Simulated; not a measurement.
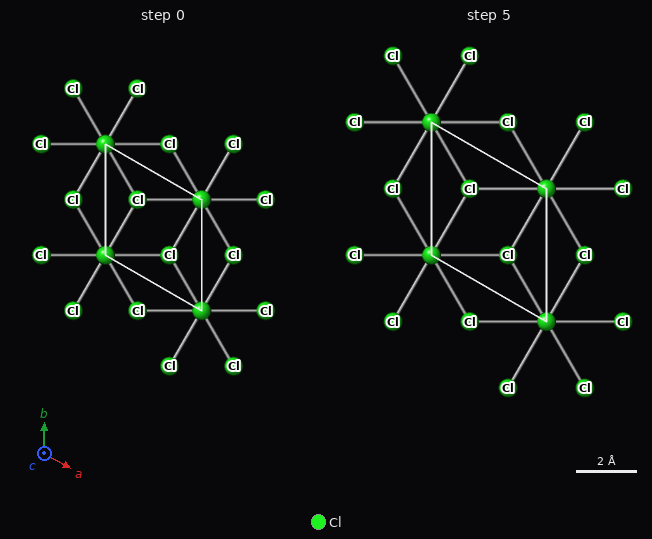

The structure of solid Cl (built on the graphite_194 type) (coarse preliminary run) before (left) and after (right) a relaxation, at one scale.

Style: ball-and-stick. Shown: the cell of the calculation, along the c axis.

Case: graphite type (P6_3/mmc, No. 194).

Computed with an electronic-structure code, DFT PBE, scalar-relativistic, plane waves, PAW. Settings: plane-wave cutoff 420 eV; k-point mesh 6 × 6 × 2; occupations gaussian; smearing width 0.1 eV; no spin polarisation; cell and atoms relaxed; force threshold 0.04 eV/Å; at most 70 steps.

### What changed between the two?

Over 4 accepted moves (5 points after the start) the energy falls by 970 meV per atom. All forces vanish by symmetry, so only the cell relaxes. The pressure goes from 21.52 to 0.24 GPa. The SCF was repeated once at an unchanged geometry on a basis and grid sized afresh for the cell, which shifted the energy by 4.5 meV per atom at most. No atom moves by more than 0.005 Å relative to the cell. The volume changes by +40.5 %, with a = b 3.733 → 4.465 Å (+19.6 %), c 10.166 → 9.982 Å (−1.8 %). Near-neighbour distances that change, for instance: Cl–Cl 2.155 → 2.578 Å. The space group stays P6_3/mmc (No. 194). The run took about 30 core-seconds on a shared host.
